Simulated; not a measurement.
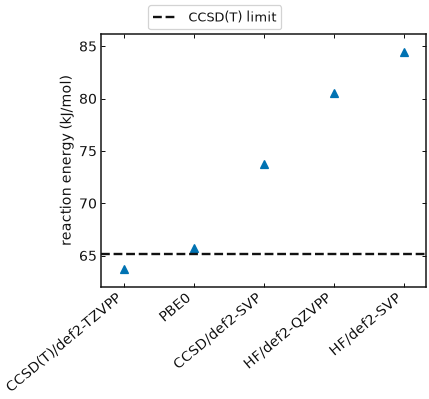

Electronic reaction energy of ZrCl₄ ([Cl][Zr]([Cl])([Cl])[Cl]) + H₂S (S) → ZrHSCl₃ ([SH][Zr]([Cl])([Cl])[Cl]) + HCl (Cl) (SMILES in brackets) at several levels (functionals in def2-TZVPP unless a basis is named), isolated molecules at PBE0-D4 triple-zeta geometries, minima by their frequencies, no zero-point or thermal terms. The line is frozen-core CCSD(T) at the basis limit (MP2 extrapolated from triple and quadruple zeta, plus CCSD(T) less MP2 in a smaller set). The distance of CCSD(T)/def2-TZVPP, CCSD/def2-SVP and HF/def2-SVP to the limit includes basis error. Core potentials past Kr.

Which level comes closest to the line (CCSD(T) limit), and which misses most?

Answer. Closest PBE0 (65.7 kJ/mol), against 65.2 kJ/mol; farthest HF/def2-SVP (84.5 kJ/mol).

Give the values.

Answer.
```
             level  kJ/mol  less CCSD(T) limit
CCSD(T)/def2-TZVPP    63.7                −1.5
              PBE0    65.7                 0.5
     CCSD/def2-SVP    73.7                 8.5
     HF/def2-QZVPP    80.6                15.4
       HF/def2-SVP    84.5                19.3
     CCSD(T) limit    65.2                 0.0
```

Note: outer-core shells are correlated without core-valence functions, which makes the correlated values less sure.
